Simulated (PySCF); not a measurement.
**NMR shielding calculation, with input and output: C7H16Si**

System: C7H16Si, SMILES C=C[C@@H](C)C[C@H](C)[SiH3].
Method: GIAO LDA/cc-pVDZ NMR shielding, non-relativistic, gas phase (PySCF 2.14.0).

The geometry comes from this level: GFN2-xTB. Figures and captions count atoms from 1; the log counts them from 0 in places.

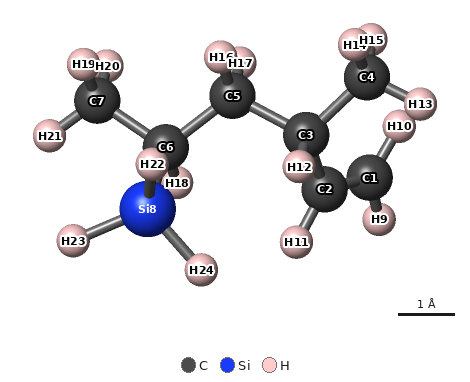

*The structure (ball-and-stick view, seen at a tilt; atoms are numbered from 1 in the order of the input).*

### Input
```
{"job": {"xc": "LDA", "basis": "cc-pVDZ", "kind": "nmr", "pop": false}, "charge": 0, "multiplicity": 1}
C      2.813174     0.598756     0.737671
C      1.653694     0.891626     0.178871
C      0.890812     0.032154    -0.789376
C      1.785170    -0.928527    -1.572074
C     -0.198127    -0.763326    -0.051327
C     -1.209458     0.086812     0.720942
C     -2.210199    -0.838346     1.414465
Si    -2.125876     1.352549    -0.378264
H      3.286461     1.267257     1.437594
H      3.346923    -0.311829     0.526611
H      1.165336     1.824472     0.432093
H      0.396077     0.698560    -1.506491
H      2.609053    -0.391529    -2.036324
H      1.208994    -1.420034    -2.353020
H      2.193406    -1.697575    -0.920949
H     -0.736220    -1.371862    -0.783761
H      0.294594    -1.449888     0.645243
H     -0.666200     0.625260     1.505088
H     -2.788006    -1.400000     0.682315
H     -1.694699    -1.553215     2.056029
H     -2.903647    -0.269824     2.030382
H     -2.563513     0.695852    -1.612856
H     -3.294322     1.850484     0.350971
H     -1.265163     2.491937    -0.706279
```

The first line tells a small driver script what to run in PySCF; the rest is the geometry in Å.

Launch command:
```bash
OMP_NUM_THREADS=1 python <driver script> task.json out
```

### What the program printed
```
coarse grid: 19152 points
cycle   1  E = -561.8609821395  dE =  4.352e-01  |g| = 7.250e-01  |ddm| = 9.093e+00
cycle   2  E = -561.6194346556  dE =  2.415e-01  |g| = 1.177e+00  |ddm| = 3.654e+00
cycle   3  E = -562.0100799868  dE = -3.906e-01  |g| = 1.353e-01  |ddm| = 2.212e+00
cycle   4  E = -562.0140985092  dE = -4.019e-03  |g| = 7.093e-02  |ddm| = 3.099e-01
cycle   5  E = -562.0152430741  dE = -1.145e-03  |g| = 2.775e-02  |ddm| = 1.272e-01
cycle   6  E = -562.0154465277  dE = -2.035e-04  |g| = 8.192e-03  |ddm| = 4.954e-02
cycle   7  E = -562.0154638359  dE = -1.731e-05  |g| = 1.600e-03  |ddm| = 1.451e-02
cycle   8  E = -562.0154645219  dE = -6.860e-07  |g| = 3.839e-04  |ddm| = 3.694e-03
final grid: 176336 points
cycle   9  E = -562.0341020490  dE = -5.387e-05  |g| = 6.614e-03  |ddm| = 8.514e-02
cycle  10  E = -562.0340862000  dE =  1.585e-05  |g| = 1.001e-02  |ddm| = 3.031e-02
cycle  11  E = -562.0341135122  dE = -2.731e-05  |g| = 9.522e-04  |ddm| = 1.862e-02
cycle  12  E = -562.0341137634  dE = -2.511e-07  |g| = 3.013e-04  |ddm| = 2.064e-03
cycle  13  E = -562.0341137854  dE = -2.201e-08  |g| = 9.336e-05  |ddm| = 5.705e-04
cycle  14  E = -562.0341137872  dE = -1.854e-09  |g| = 4.459e-05  |ddm| = 1.878e-04
cycle  15  E = -562.0341137878  dE = -5.349e-10  |g| = 8.904e-06  |ddm| = 7.414e-05
```

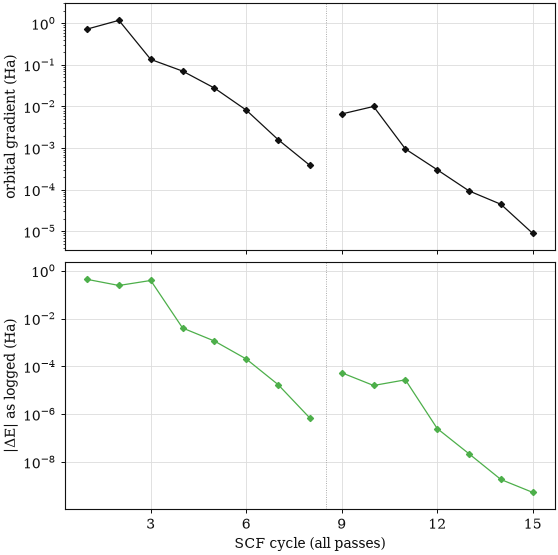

*Convergence of the self-consistent field: orbital gradient and size of the energy change against the SCF cycle. The dotted line marks the change from a coarse to the final integration grid.*

The first 8 cycles use a coarse grid, the final grid takes over at cycle 9, and the field converges after 15 cycles in all.

```
converged SCF energy = -562.0341137878

GIAO shielding tensors (ppm)
atom      isotropic    diamagn.    paramagn.     s11        s22        s33       span
  0 C       83.054     255.809    -172.755    -17.584     81.324    185.421    203.005
  1 C       50.093     255.793    -205.700    -64.307     44.642    169.943    234.250
  2 C      154.487     249.632     -95.144    145.763    154.624    163.076     17.313
  3 C      175.546     248.721     -73.176    156.941    171.649    198.048     41.107
  4 C      139.530     249.252    -109.722    117.376    134.849    166.365     48.989
  5 C      174.706     243.578     -68.872    166.190    175.037    182.891     16.701
  6 C      172.696     246.314     -73.618    152.940    168.407    196.741     43.802
  7 Si     461.683     886.668    -424.985    420.001    444.019    521.029    101.029
  8 H       25.822      29.324      -3.502     23.214     25.151     29.100      5.886
  9 H       25.832      33.344      -7.512     22.127     24.521     30.847      8.720
 10 H       24.244      34.064      -9.820     20.983     22.753     28.996      8.013
 11 H       28.735      34.365      -5.630     24.512     28.940     32.752      8.240
 12 H       30.190      28.814       1.376     26.226     27.369     36.975     10.749
 13 H       30.240      30.519      -0.280     25.980     28.807     35.932      9.951
 14 H       30.060      32.319      -2.260     27.310     28.061     34.808      7.497
 15 H       29.421      34.696      -5.275     25.659     30.994     31.610      5.951
 16 H       29.725      35.264      -5.539     25.791     30.578     32.806      7.016
 17 H       29.518      33.338      -3.820     25.072     29.675     33.807      8.735
 18 H       30.293      29.950       0.344     27.011     28.202     35.668      8.658
 19 H       30.093      30.331      -0.238     25.685     28.017     36.577     10.893
 20 H       29.913      28.264       1.649     25.148     27.817     36.773     11.625
 21 H       27.627      31.469      -3.842     24.395     26.037     32.450      8.054
 22 H       27.459      30.231      -2.773     24.008     25.297     33.071      9.064
 23 H       26.940      31.707      -4.767     23.024     25.847     31.948      8.925
```

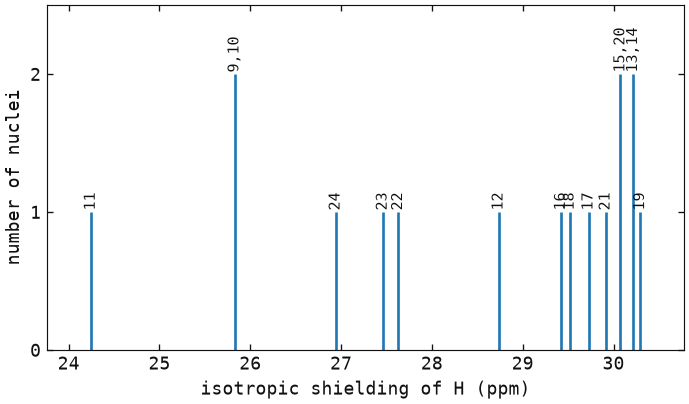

*Isotropic shieldings of the hydrogen nuclei in this fixed geometry, labelled by atom number; shielding grows to the right, so chemical shift grows to the left.*

The least shielded is H11 (24.2 ppm), the most shielded H19 (30.3 ppm).

### Key numbers

```tsv
quantity	value
outcome	converged
total energy	−562.034114 hartree
HOMO	−6.31 eV
LUMO	−0.72 eV
dipole moment	0.61 D
isotropic shielding, C	50.1 to 175.5 ppm
isotropic shielding, Si	461.7 ppm
isotropic shielding, H	24.2 to 30.3 ppm
hardware	1 CPU thread, shared host
wall time	44 s
peak memory	0.73 GiB
```

Hardware: one thread of Arm Neoverse V1. The machine was shared with other jobs.
